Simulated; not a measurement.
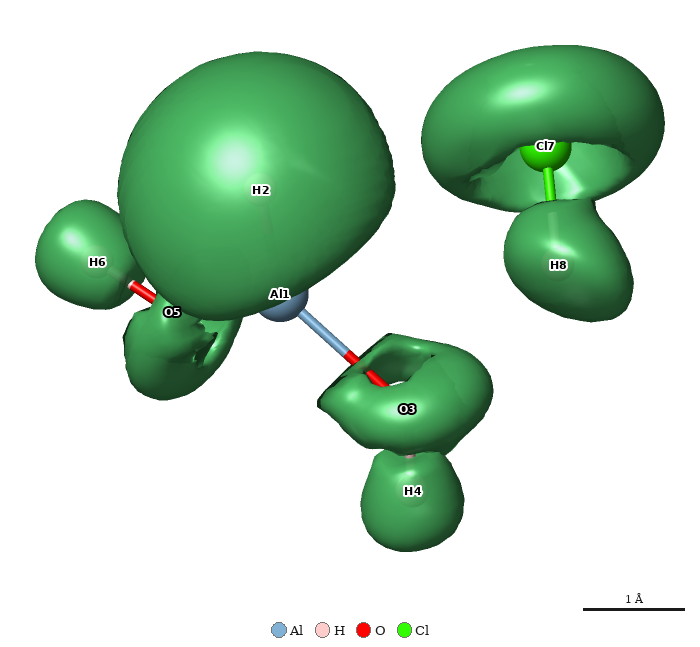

The picture shows: AlH3O2···HCl. Isosurface of the electron localisation function at 0.85 (green), seen across its widest extent. Core shells and regions of very low density are left out.

Computed with RHF/def2-SVP.

```xyz
8

Al   -0.2021   -0.5322    0.2556
H    -0.4953   -1.1627    1.6536
O     1.3761    0.0120   -0.0958
H     1.7273    0.1519   -0.9592
O    -1.3094   -0.5012   -1.0150
H    -2.2198   -0.7270   -1.0728
Cl    0.0087    2.4392    1.4354
H     1.0646    1.9018    0.9496
```

**Describe the localisation domains.**

The ELF exceeds this value in four regions around hydrogen nuclei, one ring or bowl of non-bonding electrons around Cl and two regions wrapped around O (the valence shell of each).

Values along some short contacts:
Al1···Cl7 (3.20 Å): the ELF peaks at about 0.85 in the valence shell of Cl, 0.8 Å from its nucleus, and is about 0.10 at the midpoint. Al–O (1.69 Å): the ELF peaks at about 0.90 in the valence shell of O, 0.6 Å from its nucleus, and is about 0.45 at the midpoint.

The run behind this (8 atoms in its input) took 53 s of wall time on one thread of Arm Neoverse V1, with a peak memory of 0.15 GiB. The command was `dft run input.yaml --threads 1 --pin off --max-ram 2048MiB --backend cpu --events-out ev --progress --plain --runs-dir out`. The host was shared with other jobs. The program was a development build.
